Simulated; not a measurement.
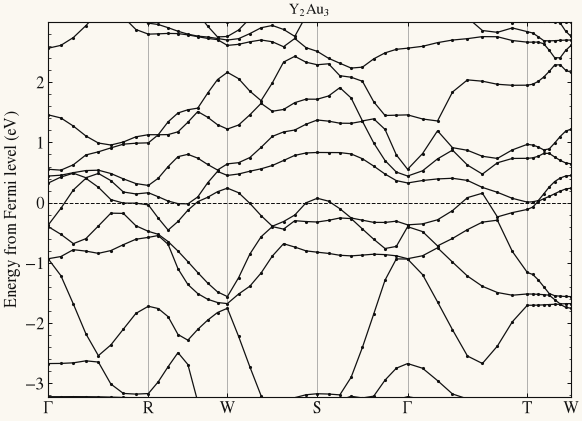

Simulated data, not a measurement (program: the program).

Band structure. Energies are counted from the Fermi level. The path runs straight from each named point to the next.

This input was run:

```
crystal:
  lattice:
    - [0.0, 5.215132, 0.0]
    - [4.584659, 0.0, 0.0]
    - [2.292329, 2.607566, -4.704095]
  atoms:
    - { symbol: Au, position: [0.0, 0.0, 0.0] }
    - { symbol: Au, position: [0.2536, 0.5, 0.0] }
    - { symbol: Au, position: [0.7464, 0.5, 0.0] }
    - { symbol: "Y", position: [0.697, 0.197, 0.606] }
    - { symbol: "Y", position: [0.303, 0.803, 0.394] }
  symmetry: { tolerance: 0.0003 }
kpoints:
  mp_grid: { grid: [8, 8, 7], shift: [0, 0, 0] }
  band_path:
    path:
      - [0.0, 0.0, 0.0]
      - [0.0, 0.5, 0.0]
      - [0.5, 0.5, 0.25]
      - [0.5, 0.0, 0.0]
      - [0.0, 0.0, 0.0]
      - [0.5, 0.5, 0.5]
      - [0.5, 0.5, 0.25]
    npoints: 8
magnetization:
  spin_polarized: false
scf:
  occupations: { method: gaussian, width: 0.0786 }
  lower_state_search: "off"
  max_iter: 200
hamiltonian:
  pseudopotentials: { kind: paw }
  xc: pbe
basis:
  ecutwfc: 420
  fft_grid_basis: typed
output:
  forces: true
  stress: true
  eigenvalues: true
  bader: true
  populations: true
  elf: true
  write_potential: true
  volumetric_format: npy
  dos:
    e_range: [-12, 8]
    de: 0.05
    projected: { site_lists: { Au: [Au], "Y": ["Y"] } }
checkpoint:
  read: saved_state
```

Question: Does this material conduct, going by its bands?

Answer: A metal: bands cross the Fermi level along this path.

Question: Which levels at Γ lie nearest to the Fermi level?

Answer: At Γ the nearest levels lie 0.37 eV below and 0.33 eV above the Fermi level.

The structure was built from a prototype or by substitution, so it need not be a known phase. The atoms aren't at rest in this cell (largest force 0.9 eV/Å), so the relaxed material can differ. The cell is at 6 GPa in this functional. Spin-orbit coupling is left out, which matters for Au.

Run time: the run behind this (5 atoms in its input) needed 2.3 min of wall time on one thread (processor not recorded). The program was a development build.
